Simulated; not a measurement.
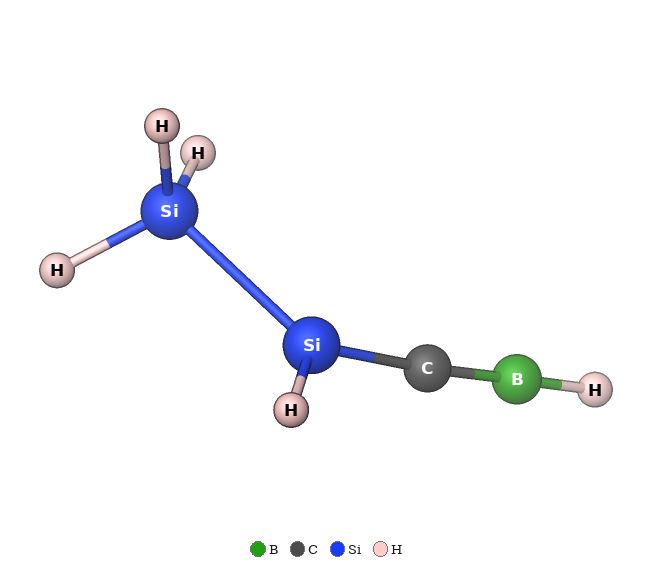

Distant atoms are faded towards the background colour. The computed structure is the end point of a PBE0-D4/def2-TZVP optimisation. No frequency run is at hand to confirm it as a minimum.

### List the symmetry elements and name the point group.

It has 1 mirror plane, so the point group is Cs. The group has 2 operations. The geometry is achiral, and symmetry allows a dipole moment.

The PBE0-D4/def2-TZVP run behind this (9 atoms in its input) needed 2.5 min of wall time on 2 threads of AMD EPYC 7571. The host was shared with other jobs. The program was a development build.
